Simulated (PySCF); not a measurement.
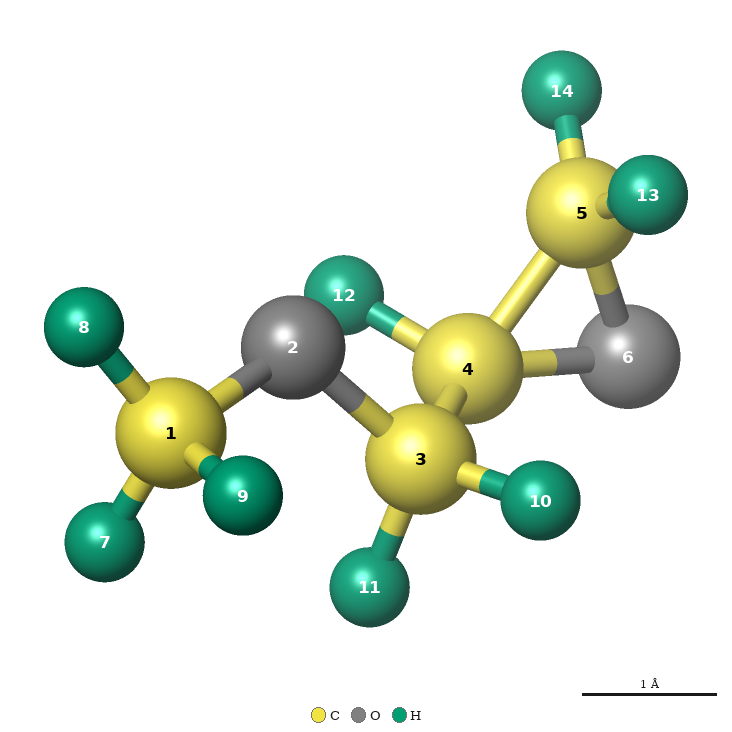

Orthographic view with a scale bar. Geometry: a distorted geometry made from a computed GFN2-xTB structure, not a minimum.

Give an XYZ file in the frame of the picture: x to the right, y up, z towards the viewer, origin at the mean of the atomic positions.

```xyz
14
C4H8O2
C   -1.64  -0.46   1.54
O   -0.72   0.19   0.61
C    0.23  -0.65   0.01
C    0.58   0.03  -1.18
C    1.44   1.19  -1.16
O    1.79   0.12  -2.04
H   -2.14  -1.27   1.14
H   -2.29   0.34   1.98
H   -1.10  -0.92   2.50
H    1.13  -0.96   0.59
H   -0.15  -1.61  -0.38
H   -0.34   0.58  -1.64
H    1.93   1.33  -0.22
H    1.29   2.11  -1.75
```

Timing: the PBE0/pcSseg-1 NMR shielding run behind this (14 atoms in its input) took 20 s of wall time on one thread of Arm Neoverse V1, with a peak memory of 0.69 GiB. The host was shared with other jobs.
